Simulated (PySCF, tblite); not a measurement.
# C5H5NO: protonation, part 2 of 4

tblite 0.8.0 and PySCF 2.14.0. Atoms count from 0.

### 10 Single point (C5H5NO): PBE0-D3(BJ)/def2-TZVP in acetonitrile

Geometry: PBE0-D3(BJ)/def2-SVP.

Job settings and geometry (Å):

```
{"job": {"kind": "sp", "xc": "PBE0", "basis": "def2-TZVP", "d3": "d3bj", "grid": 2, "solvent": "acetonitrile"}, "charge": 0, "multiplicity": 1}
O      2.263299     0.635147    -0.207146
C      0.988209     0.218828    -0.093651
C     -0.032373     1.168849    -0.016256
C     -1.341972     0.720731     0.104634
C     -1.590015    -0.652794     0.143747
N     -0.620050    -1.558591     0.067427
C      0.631284    -1.135746    -0.048669
H      2.845955    -0.131414    -0.251239
H      0.218671     2.231111    -0.050960
H     -2.168184     1.432312     0.169878
H     -2.613271    -1.031528     0.241211
H      1.416102    -1.903969    -0.111915
```

The program printed:

```text
final grid: 105104 points
cycle   1  E = -323.2784170895  dE = -1.340e-03  |g| = 4.166e-02  |ddm| = 4.645e-01
cycle   2  E = -323.2778638282  dE =  5.533e-04  |g| = 6.613e-02  |ddm| = 1.858e-01
cycle   3  E = -323.2788443100  dE = -9.805e-04  |g| = 6.562e-03  |ddm| = 8.117e-02
cycle   4  E = -323.2788533951  dE = -9.085e-06  |g| = 2.042e-03  |ddm| = 8.728e-03
cycle   5  E = -323.2788543866  dE = -9.915e-07  |g| = 7.174e-04  |ddm| = 4.272e-03
cycle   6  E = -323.2788544985  dE = -1.119e-07  |g| = 2.938e-04  |ddm| = 1.773e-03
cycle   7  E = -323.2788545193  dE = -2.078e-08  |g| = 4.895e-05  |ddm| = 3.548e-04
cycle   8  E = -323.2788545198  dE = -4.836e-10  |g| = 2.667e-05  |ddm| = 1.157e-04
converged SCF energy = -323.2788545198
```

Run time: 21 s. Hardware: 1 thread of Arm Neoverse N1, shared host; peak memory 0.75 GiB.

### 11 Single point (C₅H₆NO+, Oc1ccc[nH+]c1): PBE0-D3(BJ)/def2-TZVP in acetonitrile

Geometry: PBE0-D3(BJ)/def2-SVP.

Job settings and geometry (Å):

```
{"job": {"kind": "sp", "xc": "PBE0", "basis": "def2-TZVP", "d3": "d3bj", "grid": 2, "solvent": "acetonitrile"}, "charge": 1, "multiplicity": 1}
O      2.245976     0.656862    -0.287426
C      1.012330     0.228521    -0.093097
C     -0.025611     1.181558    -0.095750
C     -1.339685     0.788239     0.102031
C     -1.631589    -0.554611     0.304417
N     -0.623204    -1.434642     0.302216
C      0.669010    -1.107668     0.115154
H      2.905755    -0.049078    -0.273018
H      0.236402     2.230217    -0.257358
H     -2.149505     1.519534     0.100803
H     -2.637395    -0.944048     0.466548
H      1.395420    -1.922260     0.136626
H     -0.842615    -2.419558     0.451598
```

The program printed:

```text
final grid: 110472 points
cycle   1  E = -323.7310271258  dE = -1.261e-03  |g| = 5.288e-02  |ddm| = 5.441e-01
cycle   2  E = -323.7298876138  dE =  1.140e-03  |g| = 8.803e-02  |ddm| = 1.100e-01
cycle   3  E = -323.7317336583  dE = -1.846e-03  |g| = 4.817e-03  |ddm| = 6.066e-02
cycle   4  E = -323.7317374643  dE = -3.806e-06  |g| = 2.140e-03  |ddm| = 5.361e-03
cycle   5  E = -323.7317383172  dE = -8.529e-07  |g| = 7.346e-04  |ddm| = 2.086e-03
cycle   6  E = -323.7317384193  dE = -1.021e-07  |g| = 2.499e-04  |ddm| = 6.546e-04
cycle   7  E = -323.7317384331  dE = -1.379e-08  |g| = 5.880e-05  |ddm| = 1.991e-04
cycle   8  E = -323.7317384340  dE = -8.633e-10  |g| = 2.165e-05  |ddm| = 4.843e-05
converged SCF energy = -323.7317384340
```

Wall time 24 s (1 thread of Arm Neoverse N1, shared host); peak memory 0.78 GiB.

### 12 Relaxing the molecule with GFN2-xTB

This step treats C₅H₆NO+, `[OH2+]c1cccnc1`.

Job settings and geometry (Å):

```
{"job": {"kind": "relax", "xc": "GFN2-xTB", "basis": "xTB"}, "charge": 1, "multiplicity": 1}
O      2.279500     0.629000    -0.212400
C      0.977500     0.227500    -0.116700
C     -0.014900     1.161200    -0.013100
C     -1.344500     0.735400     0.084000
C     -1.593200    -0.656600     0.155100
N     -0.631000    -1.560300     0.058600
C      0.631700    -1.129900    -0.059700
H      2.857400    -0.122400    -0.246200
H      0.227700     2.224300    -0.052200
H     -2.177500     1.429600     0.175200
H     -2.620200    -1.035500     0.234300
H      1.407600    -1.910700    -0.112000
H      2.528400     0.951900     0.706600
```

The program printed:

```text
step      E/eV     max force
  0    -550.50350    3.491
  1    -550.76247    1.074
  2    -550.81822    0.753
  3    -550.85027    0.522
  4    -550.86866    0.364
  5    -550.88056    0.239
  6    -550.88636    0.203
  7    -550.89015    0.173
  8    -550.89415    0.198
  9    -550.89809    0.169
 10    -550.90097    0.145
 11    -550.90280    0.105
 12    -550.90399    0.083
 13    -550.90472    0.064
 14    -550.90519    0.058
 15    -550.90561    0.056
 16    -550.90615    0.063
 17    -550.90682    0.065
 18    -550.90749    0.064
 19    -550.90804    0.072
 20    -550.90851    0.075
 21    -550.90895    0.059
 22    -550.90935    0.051
 23    -550.90969    0.054
 24    -550.90997    0.048
 25    -550.91024    0.055
 26    -550.91052    0.050
 27    -550.91084    0.059
 28    -550.91125    0.062
 29    -550.91168    0.063
 30    -550.91198    0.045
 31    -550.91214    0.032
 32    -550.91227    0.033
 33    -550.91250    0.047
 34    -550.91290    0.068
 35    -550.91340    0.077
 36    -550.91377    0.054
 37    -550.91395    0.028
 38    -550.91407    0.029
 39    -550.91424    0.038
 40    -550.91443    0.047
 41    -550.91461    0.037
 42    -550.91476    0.041
 43    -550.91490    0.036
 44    -550.91508    0.036
 45    -550.91528    0.037
 46    -550.91551    0.046
 47    -550.91585    0.058
 48    -550.91645    0.071
 49    -550.91682    0.120
 50    -550.91790    0.085
 51    -550.91839    0.056
 52    -550.91879    0.054
 53    -550.91898    0.053
 54    -550.91940    0.064
 55    -550.91961    0.029
 56    -550.91972    0.061
 57    -550.91982    0.030
 58    -550.91991    0.020
 59    -550.92000    0.022
 60    -550.92003    0.023
 61    -550.92009    0.018
 62    -550.92012    0.013
 63    -550.92014    0.014
 64    -550.92016    0.013
 65    -550.92018    0.012
 66    -550.92020    0.009
```

Along the way: (not every step is listed)

```csv
step,energy from step 0 (eV),largest force (eV/Å)
0,0.0000,3.4905
1,-0.2590,1.0738
2,-0.3147,0.7532
3,-0.3468,0.5224
4,-0.3652,0.3640
5,-0.3771,0.2392
6,-0.3829,0.2034
7,-0.3866,0.1733
8,-0.3906,0.1985
13,-0.4012,0.0636
18,-0.4040,0.0637
23,-0.4062,0.0537
28,-0.4077,0.0617
33,-0.4090,0.0468
38,-0.4106,0.0287
43,-0.4114,0.0357
48,-0.4130,0.0714
53,-0.4155,0.0530
58,-0.4164,0.0202
61,-0.4166,0.0179
62,-0.4166,0.0130
63,-0.4166,0.0136
64,-0.4167,0.0131
65,-0.4167,0.0124
66,-0.4167,0.0091
```

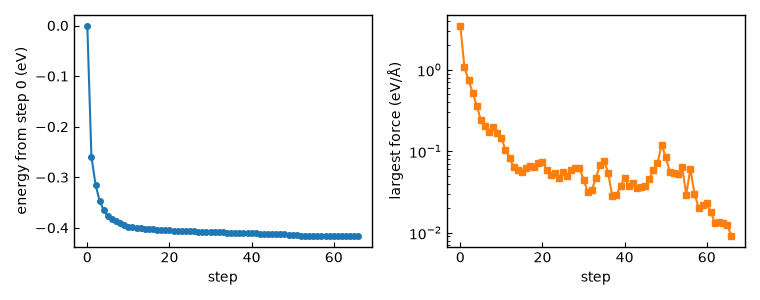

Energy and largest force along the relaxation.

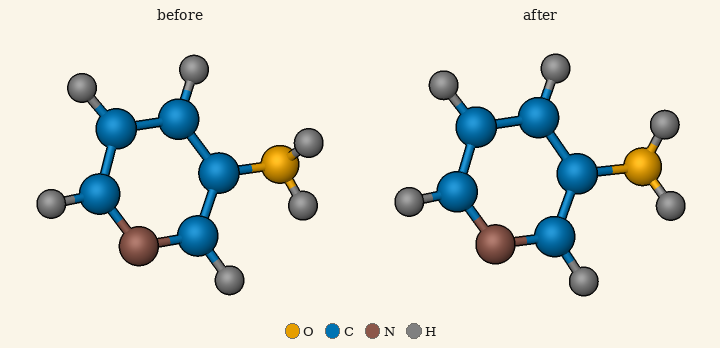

The geometry before (left) and after (right).

Distances of close pairs at the start and the end, largest changes first:

```
  bond  before (Å)  after (Å)  change (Å)
 O0–C1       1.366      1.472      +0.106
 O0–H7       0.949      0.983      +0.034
 C3–C4       1.416      1.392      -0.024
 N5–C6       1.339      1.316      -0.023
O0–H12       1.005      0.983      -0.023
C6–H11       1.102      1.082      -0.020
 C1–C6       1.402      1.384      -0.018
C4–H10       1.098      1.080      -0.017
```

The end geometry stands in the next job.

### 13 Infrared spectrum with GFN2-xTB

Job settings and geometry (Å):

```
{"job": {"kind": "ir", "xc": "GFN2-xTB", "basis": "xTB"}, "charge": 1, "multiplicity": 1}
O      2.350186     0.546178    -0.192967
C      0.938580     0.152708    -0.050225
C     -0.025288     1.137953     0.056761
C     -1.346119     0.721656     0.131730
C     -1.611329    -0.644571     0.099878
N     -0.666791    -1.559152    -0.001169
C      0.593225    -1.187619    -0.078472
H      2.943424    -0.204145     0.031557
H      0.232815     2.186316     0.073999
H     -2.143330     1.441931     0.214167
H     -2.621462    -1.022796     0.158659
H      1.324862    -1.980291    -0.166504
H      2.559669     1.355262     0.324232
```

The program printed:

```text
mode    cm-1     km/mol
  1     113.3     68.78
  2     190.6     14.30
  3     310.6      2.04
  4     364.4      6.85
  5     440.0     16.69
  6     486.1      3.02
  7     587.4      4.37
  8     669.6     19.92
  9     740.0     60.74
 10     774.1     25.81
 11     839.8    389.10
 12     879.6      0.49
 13     897.1      9.80
 14     919.7      2.88
 15     929.4      0.13
 16     968.0     58.25
 17    1079.6      4.13
 18    1115.9     34.88
 19    1126.5     19.21
 20    1179.5      7.03
 21    1233.6      1.15
 22    1279.0      4.83
 23    1338.6    223.13
 24    1390.1     55.13
 25    1424.2      3.40
 26    1538.2      7.46
 27    1575.8      7.75
 28    3057.2      0.48
 29    3087.2      0.63
 30    3093.5      2.30
 31    3120.0      1.27
 32    3221.9    144.05
 33    3236.7    144.02
ZPE 258.435  H(298)-E 277.517  G(298)-E 179.850 kJ/mol  S 327.58 J/(mol K)
```

The strongest bands and the atoms that carry them (share of the mass-weighted mode):

| cm⁻¹ | km/mol | atoms |
| --- | --- | --- |
| 113 | 68.8 | H12 51 %, H7 45 % |
| 740 | 60.7 | O0 24 %, C1 14 %, C3 13 %, N5 13 % |
| 840 | 389.1 | H7 33 %, H12 29 %, O0 14 % |
| 968 | 58.2 | C2 19 %, N5 17 %, C6 16 %, C1 16 % |
| 1339 | 223.1 | H7 46 %, H12 45 % |
| 1390 | 55.1 | C2 17 %, N5 15 %, H8 14 %, C1 13 % |
| 3222 | 144.1 | H12 94 % |
| 3237 | 144.0 | H7 94 % |

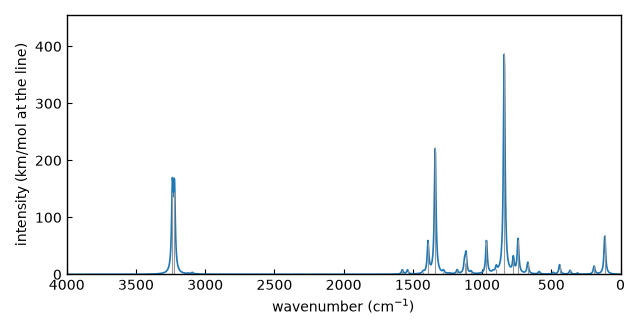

The infrared spectrum from these modes, unscaled. Lines are broadened to a width of 14 cm⁻¹ (Lorentzian).

### 14 Geometry optimisation at PBE0-D3(BJ)/def2-SVP

This step treats C₅H₆NO+, `[OH2+]c1cccnc1`.

The job, as its differences from that of step 13:

```diff
@@ -1,2 +1,2 @@
-{"job": {"kind": "ir", "xc": "GFN2-xTB", "basis": "xTB"}, "charge": 1, "multiplicity": 1}
+{"job": {"xc": "PBE0", "basis": "def2-SVP", "d3": "d3bj", "grid": 1, "kind": "geom"}, "charge": 1, "multiplicity": 1}
 O      2.350186     0.546178    -0.192967
```

The program printed:

```text
step   0  E = -323.19111246  max force = 0.011299
step   1  E = -323.19351621  max force = 0.004178
step   2  E = -323.19363393  max force = 0.001851
step   3  E = -323.19373315  max force = 0.002024
step   4  E = -323.19384918  max force = 0.002195
step   5  E = -323.19424944  max force = 0.005343
step   6  E = -323.19486945  max force = 0.006777
step   7  E = -323.19528964  max force = 0.004937
step   8  E = -323.19550534  max force = 0.003610
step   9  E = -323.19563141  max force = 0.002297
step  10  E = -323.19572587  max force = 0.001291
step  11  E = -323.19574865  max force = 0.000307
step  12  E = -323.19574930  max force = 0.000180
optimisation converged
```

Run time: 2 min. Hardware: 1 thread of Arm Neoverse N1, shared host; peak memory 0.54 GiB.

Step by step:

```csv
step,energy from step 0 (eV),largest force component (eV/Å)
0,0.0000,0.5810
1,-0.0654,0.2148
2,-0.0686,0.0952
3,-0.0713,0.1041
4,-0.0745,0.1129
5,-0.0854,0.2747
6,-0.1022,0.3485
7,-0.1137,0.2539
8,-0.1195,0.1856
9,-0.1230,0.1181
10,-0.1255,0.0664
11,-0.1262,0.0158
12,-0.1262,0.0093
```

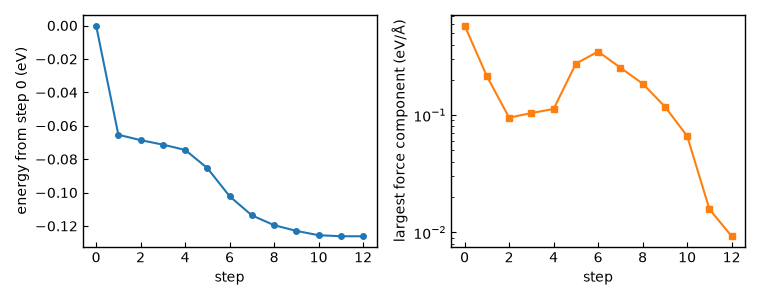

Energy and largest force along the relaxation.

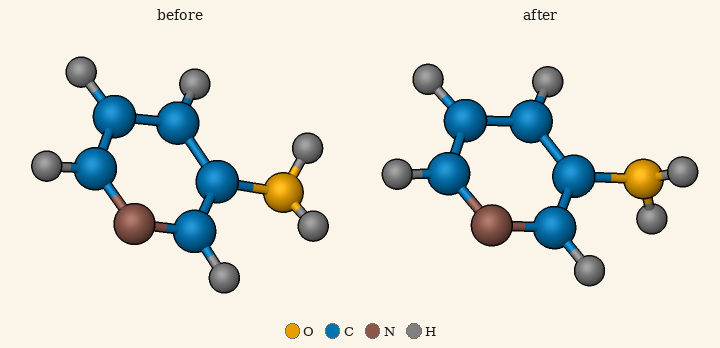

Before and after, at one scale.

Distances of close pairs at the start and the end, largest changes first:

```csv
bond,before (Å),after (Å),change (Å)
C6–H11,1.082,1.098,+0.016
C4–H10,1.080,1.095,+0.015
C3–H9,1.078,1.092,+0.014
C2–H8,1.080,1.092,+0.012
C4–N5,1.319,1.330,+0.012
N5–C6,1.316,1.324,+0.008
C3–C4,1.392,1.399,+0.007
O0–C1,1.472,1.467,-0.005
```

The end geometry stands in the next job.

```csv
at the end point,value
point group (found at 0.08 Å tolerance),Cs
"rotational constants (GHz, main isotopes)","5.675, 2.547, 1.774"
```

### 15 Single point (C5H6NO+, [OH2+]c1cccnc1): PBE0-D3(BJ)/def2-TZVP

Geometry: PBE0-D3(BJ)/def2-SVP.

Job settings and geometry (Å):

```
{"job": {"kind": "sp", "xc": "PBE0", "basis": "def2-TZVP", "d3": "d3bj", "grid": 2}, "charge": 1, "multiplicity": 1}
O      2.299916     0.649255     0.123915
C      0.903994     0.200609     0.072078
C     -0.068262     1.182165     0.046343
C     -1.379803     0.719644    -0.003160
C     -1.603554    -0.661482    -0.023250
N     -0.628848    -1.566712     0.003040
C      0.629553    -1.156955     0.050935
H      2.839020     0.438317    -0.664834
H      0.179760     2.245770     0.063763
H     -2.216183     1.420798    -0.026557
H     -2.625709    -1.051996    -0.062706
H      1.419088    -1.919791     0.072844
H      2.780708     0.433503     0.948331
```

The program printed:

```text
coarse grid: 11304 points
cycle   1  E = -323.5060147100  dE =  1.603e+00  |g| = 4.710e-01  |ddm| = 2.959e+00
cycle   2  E = -323.4433815066  dE =  6.263e-02  |g| = 7.036e-01  |ddm| = 1.315e+00
cycle   3  E = -323.5615934338  dE = -1.182e-01  |g| = 1.440e-01  |ddm| = 7.176e-01
cycle   4  E = -323.5654319620  dE = -3.839e-03  |g| = 5.903e-02  |ddm| = 1.407e-01
cycle   5  E = -323.5661639052  dE = -7.319e-04  |g| = 1.707e-02  |ddm| = 5.695e-02
cycle   6  E = -323.5662308020  dE = -6.690e-05  |g| = 6.860e-03  |ddm| = 2.011e-02
cycle   7  E = -323.5662424089  dE = -1.161e-05  |g| = 1.417e-03  |ddm| = 5.460e-03
cycle   8  E = -323.5662428779  dE = -4.689e-07  |g| = 5.074e-04  |ddm| = 1.301e-03
final grid: 110472 points
cycle   9  E = -323.5493934925  dE = -7.168e-05  |g| = 7.509e-03  |ddm| = 8.123e-02
cycle  10  E = -323.5493885672  dE =  4.925e-06  |g| = 9.053e-03  |ddm| = 1.421e-02
cycle  11  E = -323.5494054479  dE = -1.688e-05  |g| = 1.269e-03  |ddm| = 7.249e-03
cycle  12  E = -323.5494057122  dE = -2.643e-07  |g| = 5.304e-04  |ddm| = 1.161e-03
cycle  13  E = -323.5494057715  dE = -5.939e-08  |g| = 1.827e-04  |ddm| = 5.080e-04
cycle  14  E = -323.5494057791  dE = -7.511e-09  |g| = 4.237e-05  |ddm| = 1.944e-04
converged SCF energy = -323.5494057791
```

Run time: 25 s. Hardware: 1 thread of Arm Neoverse N1, shared host; peak memory 0.73 GiB.

### 16 Single point (C5H6NO+, [OH2+]c1cccnc1): PBE0-D3(BJ)/def2-TZVP in acetonitrile

Geometry: PBE0-D3(BJ)/def2-SVP.

The job, as its differences from that of step 15:

```diff
@@ -1,2 +1,2 @@
-{"job": {"kind": "sp", "xc": "PBE0", "basis": "def2-TZVP", "d3": "d3bj", "grid": 2}, "charge": 1, "multiplicity": 1}
+{"job": {"kind": "sp", "xc": "PBE0", "basis": "def2-TZVP", "d3": "d3bj", "grid": 2, "solvent": "acetonitrile"}, "charge": 1, "multiplicity": 1}
 O      2.299916     0.649255     0.123915
```

The program printed:

```text
final grid: 110472 points
cycle   1  E = -323.6609321625  dE = -3.580e-03  |g| = 9.123e-02  |ddm| = 6.004e-01
cycle   2  E = -323.6569892895  dE =  3.943e-03  |g| = 1.576e-01  |ddm| = 2.920e-01
cycle   3  E = -323.6631336840  dE = -6.144e-03  |g| = 6.879e-03  |ddm| = 1.461e-01
cycle   4  E = -323.6631396905  dE = -6.007e-06  |g| = 4.889e-03  |ddm| = 1.201e-02
cycle   5  E = -323.6631450111  dE = -5.321e-06  |g| = 1.061e-03  |ddm| = 3.881e-03
cycle   6  E = -323.6631452459  dE = -2.348e-07  |g| = 4.565e-04  |ddm| = 2.733e-03
cycle   7  E = -323.6631452975  dE = -5.158e-08  |g| = 9.790e-05  |ddm| = 3.958e-04
cycle   8  E = -323.6631452993  dE = -1.845e-09  |g| = 2.729e-05  |ddm| = 1.105e-04
converged SCF energy = -323.6631452993
```

Run time: 24 s. Hardware: 1 thread of Arm Neoverse N1, shared host; peak memory 0.79 GiB.

### 17 Protonation: PBE0-D3(BJ)/def2-TZVP

This step combines the energies above: geometries from PBE0-D3(BJ)/def2-SVP, zero-point and thermal terms from GFN2-xTB.

Job settings and geometry (Å):

```
{"job": {"kind": "pa", "geom": {"xc": "PBE0", "basis": "def2-SVP", "d3": "d3bj", "grid": 1}, "level": {"xc": "PBE0", "basis": "def2-TZVP", "d3": "d3bj", "solvents": ["acetonitrile"]}}, "charge": 0, "multiplicity": 1}
O      2.263299     0.635147    -0.207146
C      0.988209     0.218828    -0.093651
C     -0.032373     1.168849    -0.016256
C     -1.341972     0.720731     0.104634
C     -1.590015    -0.652794     0.143747
N     -0.620050    -1.558591     0.067427
C      0.631284    -1.135746    -0.048669
H      2.845955    -0.131414    -0.251239
H      0.218671     2.231111    -0.050960
H     -2.168184     1.432312     0.169878
H     -2.613271    -1.031528     0.241211
H      1.416102    -1.903969    -0.111915
```

Output (the driver's rows laid out field by field):

```text
protonation site by site, PBE0-D3(BJ)/def2-TZVP // PBE0-D3(BJ)/def2-SVP

row 1
  formula                 C5H6NO
  charge                  1
  multiplicity            1
  smiles                  Oc1ccc[nH+]c1
  kept                    yes
  pieces                  1
  point_group             Cs
  atom                    5
  element                 N
  electronic              970.51
  enthalpy                943.89
  free_energy             911.72
  solution                acetonitrile 1130.26
  share_gas               1.0
  share_solution          acetonitrile 1.0

row 2
  formula                 C5H6NO
  charge                  1
  multiplicity            1
  smiles                  [OH2+]c1cccnc1
  kept                    yes
  pieces                  1
  point_group             Cs
  atom                    0
  element                 O
  electronic              743.29
  enthalpy                723.86
  free_energy             695.81
  solution                acetonitrile 961.48
  share_gas               1.493e-38
  share_solution          acetonitrile 2.698e-30
```

Run time: 5.3 min. Hardware: 1 thread of Arm Neoverse N1, shared host; peak memory 0.79 GiB.

Energy given off on adding a proton (kJ/mol, gas phase, 298 K for the thermal columns):

| site | product | electronic | enthalpy | free energy |
| --- | --- | --- | --- | --- |
| N5 | Oc1ccc[nH+]c1 | 970.5 | 943.9 | 911.7 |
| O0 | [OH2+]c1cccnc1 | 743.3 | 723.9 | 695.8 |

Free energies in a continuum (kJ/mol, same sign; the bare proton is left unsolvated, so these are no solution acidities or basicities): acetonitrile: N5 1130.3, O0 961.5.

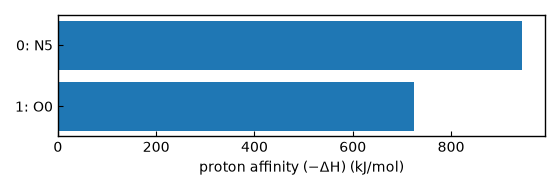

Energy given off on adding a proton, as enthalpies.

### 18 Single point (C5H5NO): LC-wPBE/def2-TZVP

Geometry: PBE0-D3(BJ)/def2-SVP.

The job, as its differences from that of step 17:

```diff
@@ -1,2 +1,2 @@
-{"job": {"kind": "pa", "geom": {"xc": "PBE0", "basis": "def2-SVP", "d3": "d3bj", "grid": 1}, "level": {"xc": "PBE0", "basis": "def2-TZVP", "d3": "d3bj", "solvents": ["acetonitrile"]}}, "charge": 0, "multiplicity": 1}
+{"job": {"kind": "sp", "xc": "LC-wPBE", "basis": "def2-TZVP", "grid": 2}, "charge": 0, "multiplicity": 1}
 O      2.263299     0.635147    -0.207146
```

The program printed:

```text
coarse grid: 10680 points
cycle   1  E = -323.3373162431  dE =  1.672e+00  |g| = 6.396e-01  |ddm| = 2.938e+00
cycle   2  E = -323.3539812614  dE = -1.667e-02  |g| = 6.462e-01  |ddm| = 1.070e+00
cycle   3  E = -323.4214948658  dE = -6.751e-02  |g| = 5.987e-02  |ddm| = 4.727e-01
cycle   4  E = -323.4223568838  dE = -8.620e-04  |g| = 1.873e-02  |ddm| = 1.212e-01
cycle   5  E = -323.4224495187  dE = -9.263e-05  |g| = 7.906e-03  |ddm| = 4.295e-02
cycle   6  E = -323.4224674551  dE = -1.794e-05  |g| = 1.919e-03  |ddm| = 1.753e-02
cycle   7  E = -323.4224693471  dE = -1.892e-06  |g| = 9.439e-04  |ddm| = 7.543e-03
final grid: 105104 points
cycle   8  E = -323.3992211065  dE = -8.228e-05  |g| = 5.931e-03  |ddm| = 5.902e-02
cycle   9  E = -323.3992225193  dE = -1.413e-06  |g| = 5.083e-03  |ddm| = 9.896e-03
cycle  10  E = -323.3992273233  dE = -4.804e-06  |g| = 9.000e-04  |ddm| = 4.584e-03
cycle  11  E = -323.3992274905  dE = -1.672e-07  |g| = 2.671e-04  |ddm| = 8.693e-04
cycle  12  E = -323.3992274910  dE = -5.419e-10  |g| = 6.617e-05  |ddm| = 3.133e-04
converged SCF energy = -323.3992274910
```

Run time: 44 s. Hardware: 1 thread of Arm Neoverse N1, shared host; peak memory 0.69 GiB.

### 19 Single point (C₅H₆NO+, Oc1ccc[nH+]c1): LC-wPBE/def2-TZVP

Geometry: PBE0-D3(BJ)/def2-SVP.

Job settings and geometry (Å):

```
{"job": {"kind": "sp", "xc": "LC-wPBE", "basis": "def2-TZVP", "grid": 2}, "charge": 1, "multiplicity": 1}
O      2.245976     0.656862    -0.287426
C      1.012330     0.228521    -0.093097
C     -0.025611     1.181558    -0.095750
C     -1.339685     0.788239     0.102031
C     -1.631589    -0.554611     0.304417
N     -0.623204    -1.434642     0.302216
C      0.669010    -1.107668     0.115154
H      2.905755    -0.049078    -0.273018
H      0.236402     2.230217    -0.257358
H     -2.149505     1.519534     0.100803
H     -2.637395    -0.944048     0.466548
H      1.395420    -1.922260     0.136626
H     -0.842615    -2.419558     0.451598
```

The program printed:

```text
coarse grid: 11304 points
cycle   1  E = -323.6840684393  dE =  2.098e+00  |g| = 6.853e-01  |ddm| = 2.957e+00
cycle   2  E = -323.6987971488  dE = -1.473e-02  |g| = 7.291e-01  |ddm| = 1.355e+00
cycle   3  E = -323.7919581714  dE = -9.316e-02  |g| = 7.321e-02  |ddm| = 6.409e-01
cycle   4  E = -323.7930291406  dE = -1.071e-03  |g| = 2.325e-02  |ddm| = 8.137e-02
cycle   5  E = -323.7931529309  dE = -1.238e-04  |g| = 7.773e-03  |ddm| = 3.319e-02
cycle   6  E = -323.7931696625  dE = -1.673e-05  |g| = 1.884e-03  |ddm| = 9.215e-03
cycle   7  E = -323.7931717642  dE = -2.102e-06  |g| = 8.018e-04  |ddm| = 4.990e-03
final grid: 110472 points
cycle   8  E = -323.7686745689  dE = -8.809e-05  |g| = 5.818e-03  |ddm| = 6.302e-02
cycle   9  E = -323.7686760707  dE = -1.502e-06  |g| = 4.878e-03  |ddm| = 6.524e-03
cycle  10  E = -323.7686805333  dE = -4.463e-06  |g| = 8.241e-04  |ddm| = 2.893e-03
cycle  11  E = -323.7686807030  dE = -1.697e-07  |g| = 2.919e-04  |ddm| = 7.625e-04
cycle  12  E = -323.7686807330  dE = -2.999e-08  |g| = 9.078e-05  |ddm| = 3.657e-04
cycle  13  E = -323.7686807411  dE = -8.115e-09  |g| = 5.163e-05  |ddm| = 1.718e-04
converged SCF energy = -323.7686807411
```

Wall time 52 s (1 thread of Arm Neoverse N1, shared host); peak memory 0.72 GiB.

(Part 2 of 4 ends here.)
